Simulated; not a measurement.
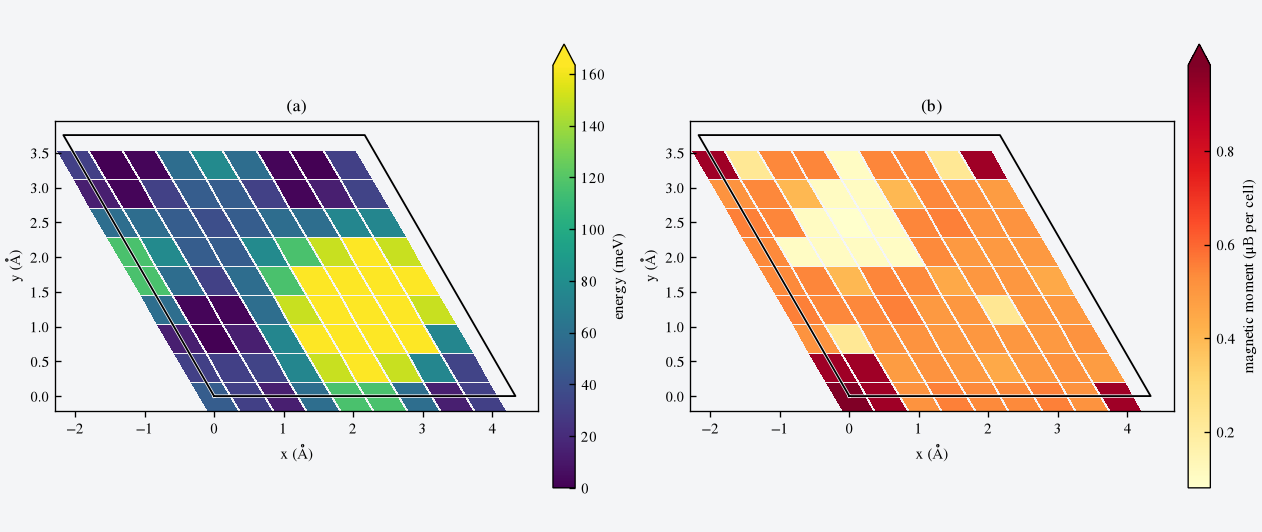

Cu on a two-dimensional sheet of InAs of the honeycomb type (2 atoms of substrate and one adsorbate in a 1 × 1 cell). Cu is moved over the surface cell at a fixed height above a rigid substrate; the origin of the map has the adsorbate above In1; the height is held at 2.50 Å. Places are given modulo a cell vector. The map is drawn in real space over the plane of the surface. Grid: 9 × 9 points; 19 points were computed and 62 follow by symmetry. Energies: meV, counted from the lowest grid point. The magnetic moment jumps between some neighbouring points. With one adsorbate in each 1 × 1 cell, its nearest image is 4.3 Å away, so neighbouring adsorbates interact. At a fixed height the lowest place need not be the adsorption site. The calculation used an electronic-structure code, DFT PBE+D3(BJ), scalar-relativistic, plane waves, PAW. Settings: cutoff 420 eV, k-mesh 6×6×1, gaussian smearing 0.05 eV, spin-polarised.

Panel (a) is the energy and panel (b) the computed magnetic moment on the same grid.

The picture shows one coloured cell a grid point, the outline of one cell of the plane, one colour for all values above the top of the scale.

How does the magnetic moment vary over the map, and what is it at the lowest grid point?

It runs from 0.08 μB per cell at the top site over a surface As atom, (3/9, 6/9) of the cell vectors to 0.98 μB per cell at the top site over a surface In atom, (0/9, 0/9) of the cell vectors. At the lowest grid point, (1/9, 2/9) of the cell vectors [nearest 1 In at 2.64 Å], it is 0.22 μB per cell.

```
second ↓, first →   0/9   1/9   2/9   3/9   4/9   5/9   6/9   7/9   8/9
              8/9  0.93  0.22  0.54  0.54  0.10  0.54  0.54  0.22  0.93
              7/9  0.51  0.54  0.40  0.10  0.10  0.40  0.54  0.51  0.49
              6/9  0.55  0.54  0.10  0.08  0.10  0.54  0.55  0.51  0.51
              5/9  0.54  0.10  0.10  0.10  0.10  0.54  0.50  0.49  0.50
              4/9  0.54  0.54  0.40  0.54  0.54  0.45  0.50  0.50  0.45
              3/9  0.55  0.54  0.54  0.55  0.50  0.50  0.23  0.50  0.50
              2/9  0.51  0.22  0.51  0.51  0.49  0.50  0.50  0.49  0.51
              1/9  0.93  0.93  0.49  0.51  0.50  0.45  0.50  0.51  0.49
              0/9  0.98  0.93  0.51  0.55  0.54  0.54  0.55  0.51  0.93
```

PAW datasets: the set soft_1.

Cost: the run behind this (3 atoms in its input) took 19 min of wall time on one thread of Arm Neoverse V1. Command: `dft run input.yaml --threads 1 --pin off --max-ram 3072MiB --backend cpu --events-out ev --progress --plain --runs-dir out`. The host was shared, so the time is rough. The program was a development build.
